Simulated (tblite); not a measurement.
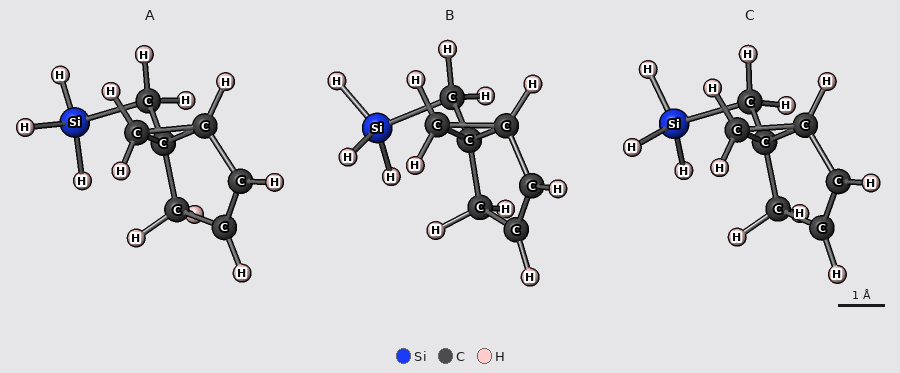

3 geometries from one relaxation of C7H12Si, in shuffled order. A ball-and-stick model, seen from a free direction.

All numbers below come from GFN2-xTB geometry optimisation, gas phase (tblite). 

Put them in the order of the run, from the start to the converged end.

Answer. B, C, A. They are steps 0, 29, 93, at +11.7 kcal/mol, +0.72 kcal/mol relative to the last. An H atom moves most after the best rigid fit: 0.90 Å. Largest moves by element: H 0.90 Å, C 0.23 Å, Si 0.22 Å. Some distances before and after: C–C 1.474 → 1.516 Å, C–C 1.538 → 1.496 Å, C–H 1.116 → 1.080 Å, C–C 1.506 → 1.478 Å. Bond angles that change, for instance: C–C–C 111.6° → 120.3°, Si–C–C 104.4° → 112.8°, H–Si–H 116.6° → 109.3°. Among other motions, torsion angles change about C–Si by about 20°. The energy falls by 11.7 kcal/mol in 93 geometry steps.
